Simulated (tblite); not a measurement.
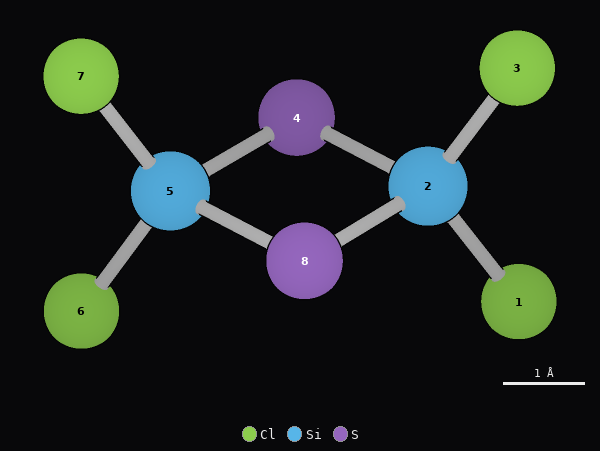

The starting structure (ball-and-stick view, seen at an oblique angle; atoms are numbered from 1 in the order of the input).

# Geometry relaxation of Si₂S₂Cl₄

Si₂S₂Cl₄, SMILES Cl[Si]1(Cl)S[Si](Cl)(Cl)S1, computed with GFN2-xTB geometry optimisation, gas phase (tblite 0.8.0).

### Input
```
{"job": {"kind": "relax", "xc": "GFN2-xTB", "basis": "xTB"}, "charge": 0, "multiplicity": 1}
Cl    -1.035460     2.188873    -2.351771
Si    -0.543904     1.095763    -0.593964
Cl    -2.122183     0.051527     0.323786
S      1.240177    -0.138805    -0.865255
Si     2.425291     1.030356     0.582816
Cl     4.007194     2.096574    -0.353195
Cl     2.907543    -0.060328     2.311319
S      0.616221     2.278671     0.829389
```

The first line tells a small driver script what to run in tblite; the rest is the geometry in Å.

Run on 1 CPU thread, shared host.

Run as:
```bash
OMP_NUM_THREADS=1 python <driver script> task.json out
```

### Output
```
step      E/eV     max force
  0    -772.13081    1.619
  1    -772.27403    1.407
  2    -772.56102    2.083
  3    -772.63565    1.121
  4    -772.69222    0.641
  5    -772.74773    0.294
  6    -772.75155    0.194
  7    -772.75348    0.090
  8    -772.75454    0.082
  9    -772.75531    0.063
 10    -772.75581    0.069
 11    -772.75676    0.094
 12    -772.75817    0.126
 13    -772.75970    0.116
 14    -772.76049    0.058
 15    -772.76064    0.013
 16    -772.76066    0.006
```

### Trajectory as extended XYZ (Å, eV, eV/Å), 17 frames, from step=0 to step=16
```
8
Properties=species:S:1:pos:R:3:forces:R:3 step=0 energy=-772.13081
Cl   -1.0355    2.1889   -2.3518    0.2530  -0.8580   1.3370
Si   -0.5439    1.0958   -0.5940   -0.3520   0.0870  -0.2700
Cl   -2.1222    0.0515    0.3238    0.9990   0.7530  -0.7180
S     1.2402   -0.1388   -0.8653    0.2950  -0.6530  -0.3820
Si    2.4253    1.0304    0.5828    0.1530   0.1170  -0.0710
Cl    4.0072    2.0966   -0.3532   -1.1240  -0.8500   0.7970
Cl    2.9075   -0.0603    2.3113   -0.2220   0.7910  -1.2030
S     0.6162    2.2787    0.8294   -0.0010   0.6120   0.5110
8
Properties=species:S:1:pos:R:3:forces:R:3 step=1 energy=-772.27403
Cl   -1.0318    2.1766   -2.3327    0.2050  -0.7460   1.1570
Si   -0.5489    1.0970   -0.5978   -0.0040   0.0700  -0.1170
Cl   -2.1079    0.0623    0.3135    0.8480   0.6540  -0.6300
S     1.2444   -0.1481   -0.8707    0.1980  -0.4380  -0.2530
Si    2.4275    1.0320    0.5818   -0.1030   0.1030  -0.1560
Cl    3.9911    2.0844   -0.3418   -0.9680  -0.7420   0.7020
Cl    2.9044   -0.0490    2.2941   -0.1800   0.6920  -1.0460
S     0.6162    2.2874    0.8367    0.0040   0.4070   0.3430
8
Properties=species:S:1:pos:R:3:forces:R:3 step=2 energy=-772.56102
Cl   -1.0126    2.1071   -2.2248   -0.2030   0.3310  -0.5420
Si   -0.5524    1.1036   -0.6099    1.8360  -0.2090   0.9610
Cl   -2.0287    0.1232    0.2549   -0.3150  -0.1670   0.1220
S     1.2635   -0.1903   -0.8951   -0.1270   0.3120   0.1780
Si    2.4203    1.0416    0.5683   -1.7690  -0.1390  -0.4630
Cl    3.9009    2.0154   -0.2765    0.4450   0.2530  -0.1960
Cl    2.8875    0.0154    2.1967    0.1060  -0.0990   0.1840
S     0.6165    2.3266    0.8697    0.0270  -0.2830  -0.2450
8
Properties=species:S:1:pos:R:3:forces:R:3 step=3 energy=-772.63565
Cl   -1.0176    2.1213   -2.2471   -0.0220  -0.0770   0.1120
Si   -0.5345    1.1004   -0.5988    1.0310  -0.0500   0.4390
Cl   -2.0441    0.1120    0.2653    0.0780   0.0960  -0.1110
S     1.2596   -0.1813   -0.8900   -0.0500   0.0870   0.0450
Si    2.4043    1.0387    0.5661   -0.9450  -0.0110  -0.3370
Cl    3.9194    2.0287   -0.2887   -0.0890  -0.1020   0.1130
Cl    2.8911    0.0044    2.2137    0.0000   0.1350  -0.1860
S     0.6167    2.3184    0.8626   -0.0030  -0.0780  -0.0750
8
Properties=species:S:1:pos:R:3:forces:R:3 step=4 energy=-772.69222
Cl   -1.0176    2.1164   -2.2397    0.0340  -0.1220   0.1980
Si   -0.5075    1.0988   -0.5868    0.6010  -0.0080   0.2230
Cl   -2.0380    0.1177    0.2593    0.1360   0.1090  -0.1090
S     1.2600   -0.1825   -0.8908   -0.0210  -0.0360  -0.0380
Si    2.3777    1.0384    0.5569   -0.5170   0.0150  -0.2170
Cl    3.9132    2.0229   -0.2827   -0.1610  -0.1250   0.1200
Cl    2.8903    0.0114    2.2035   -0.0320   0.1270  -0.1870
S     0.6168    2.3196    0.8634   -0.0390   0.0400   0.0110
8
Properties=species:S:1:pos:R:3:forces:R:3 step=5 energy=-772.74773
Cl   -1.0142    2.0974   -2.2103    0.0920  -0.0570   0.1240
Si   -0.4514    1.0964   -0.5639   -0.0890   0.0320  -0.0760
Cl   -2.0150    0.1368    0.2401    0.0970   0.0240  -0.0010
S     1.2631   -0.1924   -0.8974    0.0180  -0.2310  -0.1770
Si    2.3224    1.0391    0.5360    0.1550   0.0240   0.0090
Cl    3.8885    2.0024   -0.2625   -0.1020  -0.0270   0.0000
Cl    2.8858    0.0336    2.1708   -0.0600   0.0010  -0.0200
S     0.6157    2.3293    0.8704   -0.1100   0.2330   0.1400
8
Properties=species:S:1:pos:R:3:forces:R:3 step=6 energy=-772.75155
Cl   -1.0124    2.0939   -2.2045    0.0680   0.0020   0.0310
Si   -0.4495    1.0968   -0.5637    0.0060   0.0140  -0.0150
Cl   -2.0105    0.1397    0.2375    0.0380  -0.0180   0.0370
S     1.2640   -0.1971   -0.9008    0.0030  -0.1500  -0.1190
Si    2.3210    1.0396    0.5346    0.0390   0.0100  -0.0110
Cl    3.8837    1.9992   -0.2598   -0.0250   0.0270  -0.0480
Cl    2.8844    0.0364    2.1663   -0.0460  -0.0380   0.0410
S     0.6141    2.3340    0.8735   -0.0830   0.1530   0.0850
8
Properties=species:S:1:pos:R:3:forces:R:3 step=7 energy=-772.75348
Cl   -1.0101    2.0920   -2.2005    0.0520   0.0380  -0.0270
Si   -0.4467    1.0971   -0.5632    0.0510  -0.0050   0.0280
Cl   -2.0071    0.1411    0.2367    0.0130  -0.0360   0.0540
S     1.2646   -0.2025   -0.9048   -0.0040  -0.0630  -0.0540
Si    2.3194    1.0401    0.5331   -0.0380  -0.0040  -0.0150
Cl    3.8804    1.9979   -0.2591    0.0130   0.0530  -0.0720
Cl    2.8826    0.0375    2.1643   -0.0450  -0.0480   0.0560
S     0.6118    2.3394    0.8768   -0.0420   0.0660   0.0300
8
Properties=species:S:1:pos:R:3:forces:R:3 step=8 energy=-772.75454
Cl   -1.0078    2.0919   -2.1993    0.0500   0.0420  -0.0340
Si   -0.4441    1.0972   -0.5624    0.0410  -0.0130   0.0340
Cl   -2.0053    0.1410    0.2375    0.0190  -0.0330   0.0510
S     1.2647   -0.2065   -0.9080   -0.0030  -0.0040  -0.0060
Si    2.3178    1.0402    0.5321   -0.0520  -0.0100  -0.0080
Cl    3.8791    1.9984   -0.2604    0.0040   0.0480  -0.0670
Cl    2.8808    0.0369    2.1646   -0.0520  -0.0350   0.0350
S     0.6096    2.3435    0.8790   -0.0070   0.0050  -0.0050
8
Properties=species:S:1:pos:R:3:forces:R:3 step=9 energy=-772.75531
Cl   -1.0050    2.0930   -2.1994    0.0540   0.0280  -0.0140
Si   -0.4418    1.0971   -0.5612    0.0070  -0.0120   0.0190
Cl   -2.0038    0.1398    0.2395    0.0360  -0.0210   0.0400
S     1.2646   -0.2095   -0.9105    0.0010   0.0370   0.0290
Si    2.3162    1.0401    0.5313   -0.0300  -0.0070   0.0010
Cl    3.8785    2.0001   -0.2631   -0.0300   0.0240  -0.0470
Cl    2.8784    0.0353    2.1661   -0.0610  -0.0120  -0.0010
S     0.6078    2.3467    0.8805    0.0230  -0.0380  -0.0260
8
Properties=species:S:1:pos:R:3:forces:R:3 step=10 energy=-772.75581
Cl   -1.0023    2.0943   -2.2000    0.0570   0.0140   0.0070
Si   -0.4406    1.0968   -0.5604   -0.0160  -0.0060   0.0010
Cl   -2.0024    0.1386    0.2417    0.0460  -0.0120   0.0300
S     1.2645   -0.2106   -0.9115    0.0040   0.0480   0.0410
Si    2.3151    1.0399    0.5310   -0.0040  -0.0020   0.0040
Cl    3.8778    2.0018   -0.2658   -0.0570   0.0050  -0.0280
Cl    2.8758    0.0340    2.1673   -0.0650   0.0030  -0.0240
S     0.6070    2.3479    0.8809    0.0340  -0.0500  -0.0300
8
Properties=species:S:1:pos:R:3:forces:R:3 step=11 energy=-772.75676
Cl   -0.9959    2.0970   -2.2007    0.0570  -0.0080   0.0380
Si   -0.4390    1.0962   -0.5589   -0.0430   0.0050  -0.0290
Cl   -1.9987    0.1360    0.2464    0.0530  -0.0010   0.0170
S     1.2646   -0.2118   -0.9125    0.0070   0.0520   0.0470
Si    2.3132    1.0396    0.5305    0.0380   0.0090   0.0050
Cl    3.8749    2.0049   -0.2713   -0.0910  -0.0240   0.0000
Cl    2.8694    0.0316    2.1688   -0.0640   0.0220  -0.0510
S     0.6064    2.3491    0.8810    0.0420  -0.0550  -0.0280
8
Properties=species:S:1:pos:R:3:forces:R:3 step=12 energy=-772.75817
Cl   -0.9845    2.1010   -2.2008    0.0480  -0.0280   0.0610
Si   -0.4370    1.0954   -0.5571   -0.0570   0.0180  -0.0560
Cl   -1.9915    0.1321    0.2540    0.0470   0.0060   0.0050
S     1.2648   -0.2127   -0.9132    0.0080   0.0440   0.0440
Si    2.3106    1.0393    0.5296    0.0770   0.0210   0.0020
Cl    3.8683    2.0092   -0.2800   -0.1120  -0.0500   0.0290
Cl    2.8579    0.0284    2.1699   -0.0530   0.0360  -0.0670
S     0.6063    2.3500    0.8808    0.0410  -0.0470  -0.0180
8
Properties=species:S:1:pos:R:3:forces:R:3 step=13 energy=-772.75970
Cl   -0.9696    2.1051   -2.1996    0.0260  -0.0320   0.0560
Si   -0.4351    1.0946   -0.5556   -0.0430   0.0240  -0.0620
Cl   -1.9814    0.1277    0.2631    0.0240   0.0050  -0.0020
S     1.2654   -0.2129   -0.9132    0.0050   0.0210   0.0260
Si    2.3081    1.0393    0.5284    0.0850   0.0260  -0.0030
Cl    3.8578    2.0132   -0.2898   -0.0940  -0.0540   0.0410
Cl    2.8427    0.0255    2.1695   -0.0290   0.0340  -0.0560
S     0.6071    2.3502    0.8802    0.0260  -0.0240  -0.0010
8
Properties=species:S:1:pos:R:3:forces:R:3 step=14 energy=-772.76049
Cl   -0.9608    2.1067   -2.1976    0.0050  -0.0140   0.0220
Si   -0.4344    1.0944   -0.5555   -0.0110   0.0160  -0.0340
Cl   -1.9750    0.1255    0.2680    0.0010  -0.0020   0.0000
S     1.2659   -0.2125   -0.9125    0.0000   0.0020   0.0080
Si    2.3074    1.0397    0.5276    0.0470   0.0170  -0.0050
Cl    3.8500    2.0143   -0.2944   -0.0430  -0.0300   0.0250
Cl    2.8336    0.0248    2.1678   -0.0070   0.0160  -0.0240
S     0.6082    2.3497    0.8798    0.0080  -0.0040   0.0080
8
Properties=species:S:1:pos:R:3:forces:R:3 step=15 energy=-772.76064
Cl   -0.9602    2.1063   -2.1967   -0.0030   0.0000  -0.0010
Si   -0.4346    1.0947   -0.5561    0.0050   0.0050  -0.0090
Cl   -1.9743    0.1256    0.2680   -0.0040  -0.0050   0.0020
S     1.2661   -0.2121   -0.9120   -0.0010  -0.0030   0.0020
Si    2.3081    1.0400    0.5274    0.0110   0.0060  -0.0030
Cl    3.8482    2.0134   -0.2939   -0.0080  -0.0080   0.0060
Cl    2.8328    0.0255    2.1667    0.0000   0.0040  -0.0040
S     0.6087    2.3493    0.8798    0.0010   0.0010   0.0070
8
Properties=species:S:1:pos:R:3:forces:R:3 step=16 energy=-772.76066
Cl   -0.9611    2.1059   -2.1967   -0.0030   0.0030  -0.0050
Si   -0.4346    1.0949   -0.5564    0.0040   0.0020  -0.0020
Cl   -1.9748    0.1259    0.2674   -0.0010  -0.0040   0.0020
S     1.2660   -0.2121   -0.9119   -0.0010  -0.0020   0.0020
Si    2.3084    1.0402    0.5274    0.0010   0.0020  -0.0010
Cl    3.8485    2.0129   -0.2931    0.0000  -0.0030   0.0000
Cl    2.8337    0.0258    2.1664    0.0000   0.0020  -0.0010
S     0.6088    2.3492    0.8799    0.0010   0.0000   0.0050
```

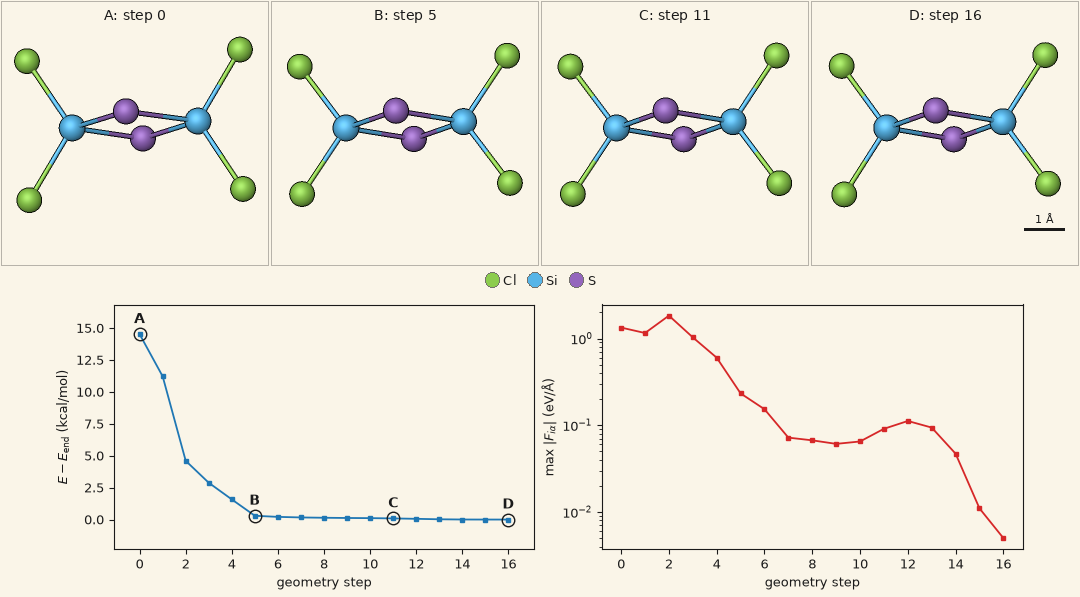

Frames of the relaxation (ball-and-stick view, seen at a tilt) above the curves, on which the letters mark them (steps are counted from 0).

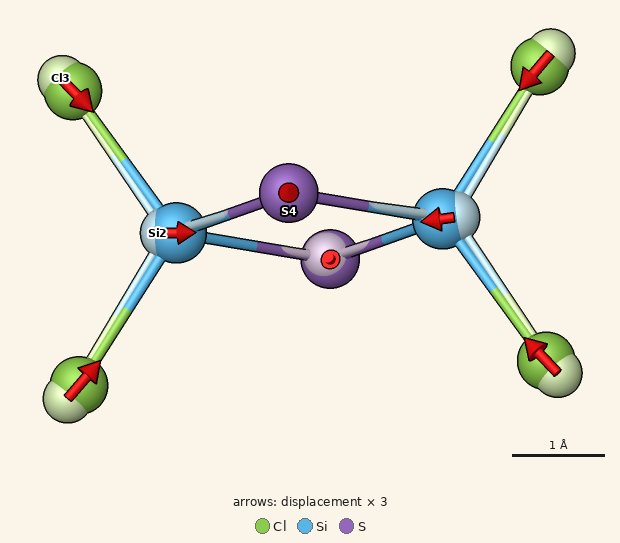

Start (faint) and end (solid) with the displacements as red arrows, magnified 3 times (ball-and-stick view, seen at a tilt). The two geometries are laid on each other by the best rigid fit. Over 16 geometry steps the energy falls by 14.5 kcal/mol. The largest force component goes from 1.3 to 0.005 eV/Å. The largest moves after the best rigid fit, 0.19 Å, are those of Cl1 and Cl6. By element the largest moves are Cl 0.19 Å, Si 0.13 Å, S 0.09 Å. Distances before and after: Cl1–Si2 2.128 → 1.997 Å, Si5–Cl6 2.125 → 1.998 Å, Si2–Cl3 2.103 → 1.997 Å, S4–Si5 2.206 → 2.174 Å. Among the angles that change: S4–Si5–S8 86.2° → 94.6°, Si2–S8–Si5 93.2° → 85.5°, S4–Si2–S8 87.3° → 94.6°. (Atoms are counted from 1 in the order of the input.)

### Key numbers

```json
{"quantity": "outcome", "value": "converged"}
{"quantity": "total energy", "value": "−772.7607 eV"}
{"quantity": "wall time", "value": "2 s"}
{"quantity": "peak memory", "value": "0.18 GiB"}
```

Hardware used: one thread of Intel Xeon 6975P-C. The machine was shared with other jobs.
